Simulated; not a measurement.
# La chain started as a zigzag, moments started antiparallel: period, moment and channels by functional, part 2 of 4

Wanted: the relaxed geometry and the open channels of the La chain started as a zigzag, moments started antiparallel, by several methods.

DFT PBE, plane waves, PAW; relaxation of a chain's period (the session's first sound run).

So far. Step 2 (Relaxing the period, level PBE, functional PBE): The cell's length comes to 5.785 Å with no moment. That is -17 % against the start, more than a small adjustment.

## (3) The wire at its relaxed period, level PBE, k-mesh 1×1×14

This step: DFT PBE, plane waves, PAW; channels and complex bands of a perfect chain.

At the relaxed period the Bloch states of the perfect chain are found at each energy: those that move forward count the open channels, and those that decay describe how a disturbance dies away inside the wire itself. An energy step of 0.035 eV is under the 0.039 eV that the program asks for its thermal average at 300 K.

The input, input.yaml:

```yaml
crystal:
  lattice:
    - [9.0, 0.0, 0.0]
    - [0.0, 7.5, 0.0]
    - [0.0, 0.0, 5.7850270524]
  atoms:
    - { symbol: La, position: [0.473971003, 0.5, 0.0] }
    - { symbol: La, position: [0.526028997, 0.5, 0.5] }
kpoints:
  mp_grid: { grid: [1, 1, 14] }
  band_path: { path: ["Γ", Z], npoints: 60 }
scf:
  occupations: { method: fermi_dirac, width: 0.05 }
hamiltonian:
  xc: pbe
output:
  transmission:
    e_range: [-2, 2]
    de: 0.035
    kmesh: [1, 1]
    reduced_basis: true
    leads: [[0, 0]]
  dos: { projected: true, e_range: [-6, 4] }
  write_potential: true
  write_density: true
  volumetric_format: npy
  elf: true
```

The run is started by

```bash
$ dft run input.yaml --threads 4 --pin off --max-ram 8192MiB --backend cpu --events-out ev --progress --plain --runs-dir out
```

Numbers of over 12 decimals in the logs are rounded to 6 here.

What it wrote:

```text
La: projections on atomic orbitals take those of the free atom [Kr 4d10] 4f0 5s2 5p6 5d1 6s2, of charge +0.00 (hamiltonian.pseudopotentials.projection_atoms); the dataset's partial waves leave at most 1.9e-5 of an orbital's norm unspanned inside its sphere
[...]
Crystal: 2 atoms, lattice volume = 390.489 Å³
Basis set: ecut = 420 eV, 7625 PW (Γ)
Bands: 15, of which v1, the nominal top of the filled ones, is band 11 counted from 1 (10 counted from 0)
Symmetry: 8 space group operations
[...]
k-points: 8 of 14
[...]
SCF iter   1: F=—  HF=-12495.851433 eV  |F-HF|=—  |Δ(HF+E_count)|=         —  Δρ=4.38e-3  dr2=2.10e-1  ethr=1.77e-3  ⟨swp⟩=8.8  Hψ=735  notcnv=0
[...]
SCF iter   8: F=-12495.851009 eV  HF=-12495.851009 eV  |F-HF|=4.97e-9  |Δ(HF+E_count)|=   2.18e-7  Δρ=2.17e-6  dr2=2.31e-8  ethr=4.55e-10  ⟨swp⟩=7.2  Hψ=477  notcnv=0
SCF 1 converged in 8 iterations: F = -12495.851009 eV  dr2 = 2.31e-8
[...]
NSCF: frozen V_eff on 61 k-points
transmission: 8 of 48 steps passed
transmission: 16 of 48 steps passed
[...]
transmission: 48 of 48 steps passed
WARN: The input density's exchange-correlation potential varies sharply where the density is thin. Do not read a vacuum level from v_tot or v_xc, or from such a field of the output density. On a cell that repeats whose density bears no net charge and no dipole along the vacuum's axis use v_es (v_loc + v_h of the components); under efield.dipole_correction with no amplitude use v_es + v_field, which holds any external [...]
SCF converged after 8 iterations
Free energy (F): -12495.851009 eV
[...]
Internal energy: -12495.813454 eV  (E = F + TS)
E sigma→0 (E₀):  -12495.832231 eV
Entropy (-TS):   -0.037554 eV (-18.777 meV/atom)
Fermi energy:    -0.288567 eV
[...]
--- Band table (eV; the first three rows and the last of 8) ---
  k-point 0: bands = [... 7 lower, -15.0370, -1.2051, -1.1765, -1.0015, -0.6506, 0.0879, 0.2772, 0.6859]
  k-point 1: bands = [... 7 lower, -15.0962, -1.1738, -1.1615, -1.0408, -0.5064, 0.1091, 0.2920, 0.6526]
  k-point 2: bands = [... 7 lower, -15.2674, -1.1459, -1.0819, -1.0154, -0.2130, 0.1772, 0.3355, 0.5587]
  k-point 7: bands = [... 7 lower, -16.9125, -0.4827, -0.4827, -0.0304, -0.0304, 0.0749, 0.0749, 0.7072]
--- Transmission ---
  basis      : 595 plane waves across, 8 finite elements along
  points     : 1, standing for a mesh of 1 x 1
  filling    : by the input's occupations and mesh, since the crystals that have channels conduct as metals do. If one of these is a semiconductor, that mesh has misplaced its level
  energies   : 115 from -2.000000 to 1.990000 eV about the Fermi level, 0.035000 eV apart; the leads are filled to 0.000000 eV, and channels, transmission and decay are at -0.005000 eV
  crystal 0  : La2, at the sites [0, 0], period 5.7850 Å: whole cells are its period
    offset         : up to 0.0000 Å between an atom of the period and one for which it stands
    filled         : 13.1 meV over the level at which it is neutral
    channels       : 4.000000e0 a spin
    conductance    : 4.5915e14 S/m² at 300 K; may be off by some 0.0 % by where its bands' edges are placed, 0.0 % from the distance to neutral
```

It took 95 s on 4 threads of Intel Xeon Platinum 8375C at 2.90GHz (Ice Lake), shared host; peak memory 0.88 GiB.

The column dr2 measures how far the density is from self-consistency, as an energy; F and HF (Harris–Foulkes) agree once it is small.

This step gave:

```yaml
energy_at_zero_smearing: -12495.8322 eV
channels_at_the_energy_nearest_the_fermi_level_one_spin: 4
conductance_of_the_lead_as_this_run_defines_it: 4.000 G₀
band_gap: 0 eV
```

The open channels of the lead, one spin by energy, zero at the Fermi level:

```
energy (eV)  open channels of the lead, one spin
     -0.985                                    0
     -0.495                                    3
     -0.005                                    4
      0.485                                    5
      1.010                                    5
      1.500                                    1
```

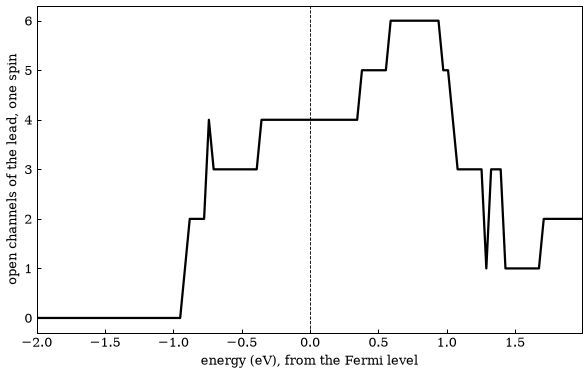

Open channels of the lead, one spin against energy.

The slowest values at each energy, most degenerate partners merged, listed up to 1.5 1/Å. Table of Im kz of the slowest decaying states by energy, zero at the Fermi level:

```
energy (eV)  decay 1 (Å⁻¹)  decay 2 (Å⁻¹)  decay 3 (Å⁻¹)  decay 4 (Å⁻¹)
     -2.000          0.370          0.425          0.534          0.850
     -1.510          0.299          0.324          0.389          0.760
     -0.985          0.114          0.152          0.158          0.649
     -0.495          0.059          0.521          0.602          0.834
     -0.005          0.345          0.452          0.748          0.841
      0.485          0.178          0.647          0.741          0.873
      1.010         0.0760          0.504          0.564          0.802
      1.500          0.219          0.436          0.446          0.452
```

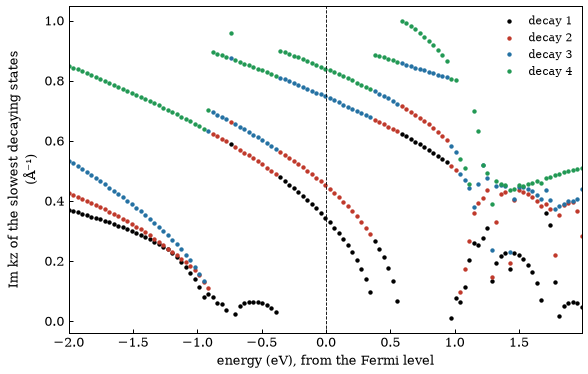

Im kz of the slowest decaying states, plotted against energy.

Electronic bands along the path, in eV, zero at the Fermi level:

```
point  band 9  band 10  band 11  band 12  band 13  band 14  band 15
    Γ   -0.92    -0.89    -0.71    -0.36     0.38     0.57     0.97
    Z   -0.19    -0.19     0.26     0.26     0.36     0.36     1.00
```

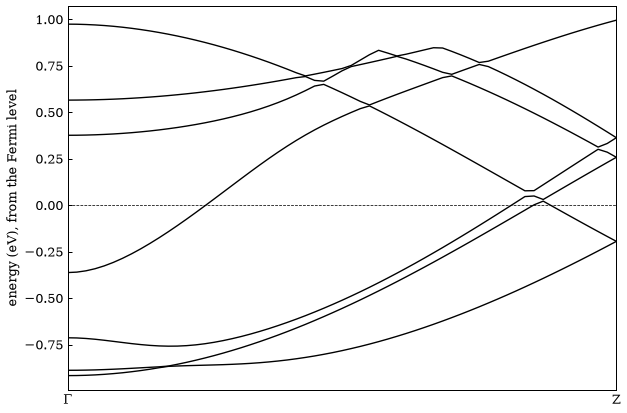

Electronic bands along the path.

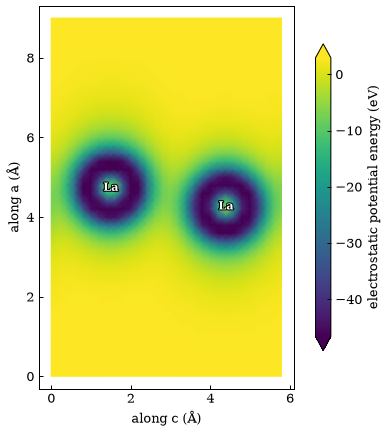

Electrostatic potential energy in the ca plane at fractional y = 0.500, with atoms of La within 0.2 Å of it. With pseudopotentials it is smooth inside the atoms' cores, unlike the true potential. The map starts off the cell's origin, so that atoms lie inside it.

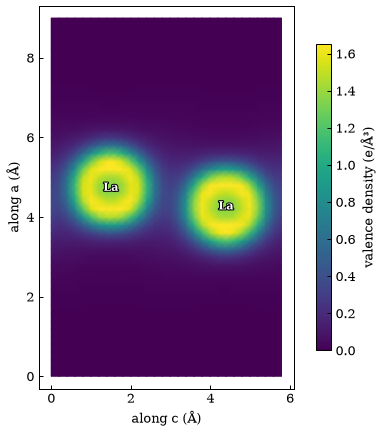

Valence density in the ca plane at fractional y = 0.500, with atoms of La within 0.2 Å of it. It is the smooth field of the valence electrons, not physical close to the nuclei. The map starts off the cell's origin, so that atoms lie inside it.

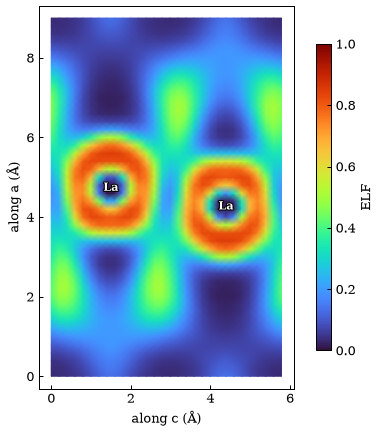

ELF in the ca plane at fractional y = 0.500, with atoms of La within 0.2 Å of it. It is the smooth field of the valence electrons, not physical close to the nuclei. The map starts off the cell's origin, so that atoms lie inside it.

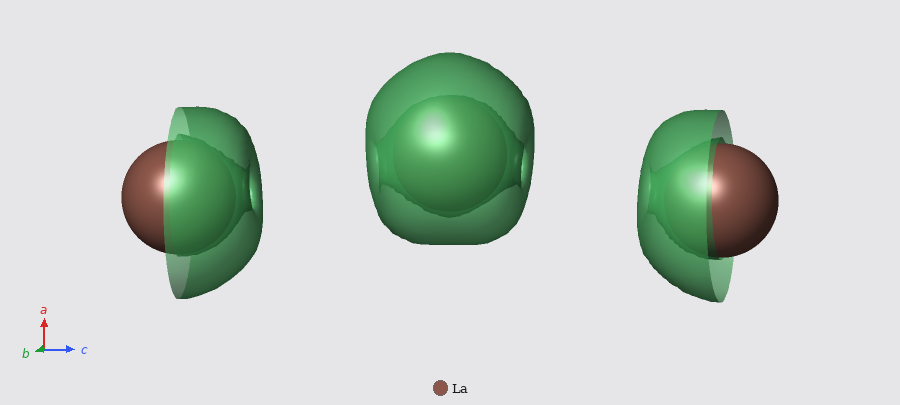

Surface of ELF = 0.77.

By hand: the program gives 4.5915 × 10^14 S/m² over the cell's cross-section of 67.50 Å² = 6.750 × 10^-19 m², so one cell conducts 3.099 × 10^-4 S. Divided by G0 = 2e²/h = 7.748 × 10^-5 S this is 4.00 G0, a resistance of 3.23 kΩ.

At the computed energy nearest the Fermi level there are 4 channels a spin, and the thermal average gives 4.00 G₀.

## (4) The relaxed wire

This step: DFT r2SCAN, plane waves, PAW; relaxation of a chain's period.

The relaxation is repeated under another functional. r2SCAN also reads the kinetic-energy density; it often gives larger moments and wider gaps than PBE, at a higher cost.

The input, input.yaml:

```yaml
crystal:
  lattice:
    - [9.0, 0.0, 0.0]
    - [0.0, 7.5, 0.0]
    - [0.0, 0.0, 6.9452657654]
  atoms:
    - { symbol: La, position: [0.397420464, 0.5, 0.0], spin: 1.0 }
    - { symbol: La, position: [0.602579536, 0.5, 0.5], spin: -1.0 }
magnetization:
  spin_polarized: true
kpoints:
  mp_grid: { grid: [1, 1, 12] }
scf:
  occupations: { method: fermi_dirac, width: 0.05 }
hamiltonian:
  xc: r2scan
relax:
  cell: { fix: [a, b, alpha, beta, gamma] }
  max_steps: 60
```

What it wrote:

```text
Engine: dft, x86_64-unknown-linux-gnu
Pseudopotentials: kind: paw
Pseudopotential: La, paw, valence charge 11, recommended cutoff 500 eV (meta_gga), La.paw
Functional definition: r2SCAN
  parameter k0 = 0.174
  parameter k1 = 0.065
  parameter a1 = 4.9479
  exchange = r2scan_x(k0 = k0, k1 = k1, a1 = a1)
  correlation = r2scan_c
Crystal: 2 atoms, lattice volume = 468.805 Å³
Basis set: ecut = 500 eV, 11939 PW (Γ), exchange–correlation on 288×240×216 points (64 copies of the dense FFT grid, shifted against one another)
Bands: 16, of which v1, the nominal top of the filled ones, is band 11 counted from 1 (10 counted from 0)
Symmetry: 4 space group operations
Space group: Pmm2 (ITA 25), of the structure as read, at distance tolerance 7.8e-5 Å
Magnetic group: BNS 51.293 (UNI 391), of the structure as read, at distance tolerance 7.8e-5 Å
k-points: 7 of 12
Non-local potential: La, projectors of the file, l = 0: 3, l = 1: 2, l = 2: 2, l = 3: 3
PAW form: soft (Blöchl's): semilocal exchange-correlation on the pseudo side does not see the compensation charge
PAW frozen core: La, regenerated for the run's functional (the file was generated under x = pbe(κ = 0.804, μ = 0.219515), c = pbe(β = 0.066725))
PAW one-centre angular grid: La, 974 points (default); XC on 160 Gauss nodes
Initial density: superposition of atomic densities (neutral atoms: chi_scale 0, normalization atom)
Starting moments: Σ|m| = 2 μB on 2 of 2 sites
Starting magnetic order: antiferromagnet; an inversion exchanges its spin sublattices: spin-degenerate at every k-point
Initial wavefunctions: pseudopotential atomic-orbital guess
Functional: x = r2scan, c = r2scan; τ floored in thin density (d = 2e-4 eV/Å³)
SCF iter   1: F=—  HF=-12523.236336 eV  |F-HF|=—  |Δ(HF+E_count)|=         —  Δρ=8.11e-3 (↑8.10e-3 ↓8.11e-3)  dr2=3.13e0  dr2_τ=6.16e-3  dr2_m=6.70e-2  M=-0.002 μB ∫|m|=1.167 μB  β_m=0.30  ethr=3.10e-3  ⟨swp⟩=8.1  Hψ=1262  notcnv=0
Mixer restart at iter 1: flushing history
preconditioner: auto → LDOS  [metal: Δε(μ)=0.022 eV  Ē_g=0.954 eV  σ=0.050 eV  W_gap=0.11  n_scr=32 (ndim 8)  ℏωp=4.2 eV  f_vac=0.388  D(μ)=18.37/eV (n_scr^D=140)]
spin=Collinear: LDOS preconditioning applied to the charge; magnetization (m = ρ↑ − ρ↓) channel mixes plain (no charge-response kernel on spin).
SCF iter   2: F=—  HF=-12522.955694 eV  |F-HF|=—  |Δ(HF+E_count)|=   2.81e-1  Δρ=5.77e-3 (↑5.77e-3 ↓5.77e-3)  dr2=1.70e0  dr2_τ=2.20e-3  dr2_m=3.79e-2  M=-0.002 μB ∫|m|=1.218 μB  β_m=0.30  ethr=3.10e-3  ⟨swp⟩=2.7  Hψ=464  notcnv=0  κ⁻¹=1.0e0(r=1)
[...]
max |Σ_I F_I| component: 3.38e-5 eV/Å
--- Stress (GPa, compression-positive) ---
       -0.381301       0.000000       0.000000
        0.000000      -0.703026       0.000000
        0.000000       0.000000      -0.417943
  P = ⅓ Tr σ = -0.5008 GPa (-5.008 kbar)
--- Band table (eV; the first three rows and the last of 14) ---
  k-point 0 ↑: bands = [... 7 lower, -16.4397, -0.7537, 0.5193, 0.5295, 0.9031, 1.2167, 1.2701, 1.2747, ... 16 higher]
  k-point 1 ↑: bands = [... 7 lower, -16.4626, -0.7120, 0.5210, 0.5425, 0.7805, 1.1185, 1.2515, 1.3722, ... 16 higher]
  k-point 2 ↑: bands = [... 7 lower, -16.5299, -0.5945, 0.5106, 0.5420, 0.5876, 0.9444, 1.3098, 1.4102, ... 16 higher]
  k-point 6 ↓: bands = [... 7 lower, -17.8035, -1.9322, -1.7543, -1.1093, -1.0084, -0.2619, -0.0745, 0.5379, ... 16 higher]
Step cancelled. What follows is not a result of the run: it is the report of the last solve that finished, which converged after 50 SCF iterations.
Magnetization: -4.0296 μB (8.9852 up, 13.0148 down)
Absolute magnetization: 4.1616 μB (∫|ρ↑−ρ↓|, with the PAW one-centre terms)
Spin contamination: 0.1147 ħ² per cell (⟨S²⟩ above its minimum at these occupations)
Per-site moments (μB) at R_I (Å): [(-0.892181, 1.271669), (-0.865333, 1.271669)]
Free energy (F): -12525.052947 eV
Harris-Foulkes:  -12525.052997 eV  (|F-HF|=4.93e-5)
Internal energy: -12525.029518 eV  (E = F + TS)
E sigma→0 (E₀):  -12525.041232 eV
Entropy (-TS):   -0.023429 eV (-11.715 meV/atom)
Fermi energy:    -0.177178 eV
--- Per-component energies (eV) ---
  E_band       = -363.479783
  E_kinetic    = 384.245461
  E_local      = -2371.071692  (includes V_loc(G=0)·N_el)
  E_nonlocal   = 190.470214
  E_hartree    = 929.242315
  E_xc         = -259.787856
  E_vxc        = -317.109973  (∫ρ·V_xc dr)
  E_paw        = -10876.796509  (= ΣΔE_a)
  E_vpaw       = -126.780686  (= ΣTr[D̂ρ^β])
  E_aug_tail   = 0.000000  (compensation charges beyond the density's cutoff)
  E_vtau       = 18.283681  (kinetic-family band-sum trace: ∫τ·v_τ [+ j·A + Jᵃ·Aᵃ] dr)
  E_ewald      = -521.468476
  E_core_change = 0.137025  (= ΣΔE_core)
  E_smearing   = -0.023429  (= −TS)
  E_closure    = 0.000000  (closes the sum)
  Σ components = -12525.052947   (vs F -12525.052947, Δ=0.00e0)
--- Forces (eV/Å), atoms counted from 1 ---
  atom   1  La    -0.04991233     0.00000000     0.00000000
  atom   2  La     0.04987856     0.00000000     0.00000000
  max |Σ_I F_I| component: 3.38e-5 eV/Å
--- Stress (GPa, compression-positive) ---
       -0.381301       0.000000       0.000000
        0.000000      -0.703026       0.000000
        0.000000       0.000000      -0.417943
  P = ⅓ Tr σ = -0.5008 GPa (-5.008 kbar)
--- Band table (eV; the first three rows and the last of 14) ---
  k-point 0 ↑: bands = [... 7 lower, -16.4397, -0.7537, 0.5193, 0.5295, 0.9031, 1.2167, 1.2701, 1.2747, ... 16 higher]
  k-point 1 ↑: bands = [... 7 lower, -16.4626, -0.7120, 0.5210, 0.5425, 0.7805, 1.1185, 1.2515, 1.3722, ... 16 higher]
  k-point 2 ↑: bands = [... 7 lower, -16.5299, -0.5945, 0.5106, 0.5420, 0.5876, 0.9444, 1.3098, 1.4102, ... 16 higher]
  k-point 6 ↓: bands = [... 7 lower, -17.8035, -1.9322, -1.7543, -1.1093, -1.0084, -0.2619, -0.0745, 0.5379, ... 16 higher]
End of that report.
Error: SIGTERM received: cancelled by the caller after 6 completed ionic steps
[key lines of the parts left out:]
SCF converged after 50 iterations
```

Wall time 10 min (4 threads); peak memory 1.8 GiB.

The run was cut off at its time limit.

The program's message: “Error: SIGTERM received: cancelled by the caller after 6 completed ionic steps”

## (5) Relaxing the period

This step: DFT LDA, plane waves, PAW; relaxation of a chain's period.

The relaxation is repeated under another functional. LDA has no gradient terms and tends to overbind, so it marks the short end of the likely bond lengths.

input.yaml: that of step 4 with these lines changed.

```diff
@@ -15,3 +15,3 @@
 hamiltonian:
-  xc: r2scan
+  xc: lda
 relax:
```

What it wrote:

```text
[...]
Crystal: 2 atoms, lattice volume = 468.805 Å³
Basis set: ecut = 420 eV, 9177 PW (Γ)
Bands: 16, of which v1, the nominal top of the filled ones, is band 11 counted from 1 (10 counted from 0)
Symmetry: 4 space group operations
[...]
k-points: 7 of 12
[...]
Starting moments: Σ|m| = 2 μB on 2 of 2 sites
[...]
0.000000      -0.617281       0.000000
        0.000000       0.000000      -0.002582
  P = ⅓ Tr σ = -0.2830 GPa (-2.830 kbar)
--- Relaxed structure (12 steps of the walk, 12 accepted, 1 SCFs on fresh bases) ---
[...]
cell:  # Å, volume = 362.7636 Å³
    - [9.0, 0.0, 0.0]
    - [0.0, 7.5, 0.0]
    - [0.0, 0.0, 5.374275]
  atoms:
    - { symbol: La, position: [0.460347, 0.5, 0.0] }
    - { symbol: La, position: [0.539653, 0.5, 0.5] }
[key lines of the parts left out:]
SCF converged after 7 iterations
Magnetization: 0.0000 μB (11.0000 up, 11.0000 down)
Free energy (F): -12147.360660 eV
Fermi energy:    -0.366202 eV
```

It took 3 min on 4 threads; peak memory 0.84 GiB; 8.9 min of CPU time.

Step by step:

```
step  energy less that of the first step (eV)  largest force component (eV/Å)  pressure (GPa)  volume (Å³)
   1                                   0.0000                          0.7588           -1.12       468.81
   2                                  -0.3265                          0.6727           -1.06       455.88
   3                                  -0.7412                          0.4010           -0.90       438.34
   4                                  -1.2295                          0.7109           -1.11       415.89
   5                                  -1.6692                          0.2881           -0.74       395.76
   6                                  -1.7377                          0.2213           -0.02       372.98
   7                                  -1.7621                          0.0219           -0.36       379.98
   8                                  -1.7719                          0.1120           -0.38       376.69
   9                                  -1.7923                          0.1828           -0.48       370.12
  10                                  -1.8061                          0.0401           -0.35       365.32
  11                                  -1.8073                          0.0318           -0.27       361.75
  12                                  -1.8076                          0.0017           -0.28       362.76
 13*                                  -1.8073                          0.0018           -0.28       362.76
```

Relaxation steps marked * repeat the geometry before them on a plane-wave basis chosen anew for their cell, so energy and pressure can jump there.

Forces are held to the 4 operations that the run works with; a distortion that breaks them can't arise in this run.

```
cell as run  before  after   change
      c (Å)   6.945  5.374  -22.6 %
```

The atoms that moved most (Å, along periodic axes as changes of fractional coordinates times the final cell, across vacuum about the mean position):

```
atom      dx     dy     dz  length
 La1   0.566  0.000  0.000   0.566
 La2  -0.566  0.000  0.000   0.566
```

Final coordinates:

```cif
data_structure
_symmetry_space_group_name_H-M 'P 1'
_symmetry_Int_Tables_number 1
_cell_length_a 9.0000
_cell_length_b 7.5000
_cell_length_c 5.3743
_cell_angle_alpha 90.000
_cell_angle_beta 90.000
_cell_angle_gamma 90.000
_cell_volume 362.76
loop_
_atom_site_label
_atom_site_type_symbol
_atom_site_fract_x
_atom_site_fract_y
_atom_site_fract_z
_atom_site_occupancy
La1 La 0.46035 0.50000 0.00000 1
La2 La 0.53965 0.50000 0.50000 1
```

The cell's length comes to 5.374 Å, -7.1 % against the first run, with no moment. That is -23 % against the start, more than a small adjustment.

## (6) The perfect wire, level LDA, k-mesh 1×1×15

This step: DFT LDA, plane waves, PAW; channels and complex bands of a perfect chain.

The channels are counted again under LDA, at the period that it gave.

The input, input.yaml:

```yaml
crystal:
  lattice:
    - [9.0, 0.0, 0.0]
    - [0.0, 7.5, 0.0]
    - [0.0, 0.0, 5.3742749901]
  atoms:
    - { symbol: La, position: [0.460346704, 0.5, 0.0] }
    - { symbol: La, position: [0.539653296, 0.5, 0.5] }
kpoints:
  mp_grid: { grid: [1, 1, 15] }
  band_path: { path: ["Γ", Z], npoints: 60 }
scf:
  occupations: { method: fermi_dirac, width: 0.05 }
hamiltonian:
  xc: lda
output:
  transmission:
    e_range: [-2, 2]
    de: 0.035
    kmesh: [1, 1]
    reduced_basis: true
    leads: [[0, 0]]
  dos: { projected: true, e_range: [-6, 4] }
```

What it wrote:

```text
[...]
Crystal: 2 atoms, lattice volume = 362.764 Å³
Basis set: ecut = 420 eV, 7107 PW (Γ)
Bands: 15, of which v1, the nominal top of the filled ones, is band 11 counted from 1 (10 counted from 0)
Symmetry: 8 space group operations
[...]
k-points: 8 of 15
[...]
k-point 7: bands = [... 7 lower, -16.1803, -1.0481, -0.8472, -0.3230, -0.0920, 0.0013, 0.2376, 0.7487]
--- Transmission ---
  basis      : 595 plane waves across, 7 finite elements along
  points     : 1, standing for a mesh of 1 x 1
[...]
crystal 0  : La2, at the sites [0, 0], period 5.3743 Å: whole cells are its period
[...]
filled         : 4.2 meV under the level at which it is neutral
    channels       : 3.000000e0 a spin
[...]
[key lines of the parts left out:]
SCF converged after 8 iterations
Free energy (F): -12147.359789 eV
Fermi energy:    -0.357334 eV
```

The job ended after 62 s (4 threads; peak memory 0.85 GiB; 3 min of CPU time).

At the computed energy nearest the Fermi level there are 3 channels a spin, and the thermal average gives 3.15 G₀.

(Part 2 of 4 ends here.)

[Logs are printed without paths, hosts, clocks, repeated set-up lines and the standing remarks that a program may print on its own settings, such as how far it seeks lower states.]

[Hosts, paths, dates, database ids (printed as entryN), source tags and the programs' standing remarks are cut or masked in the printed files.]
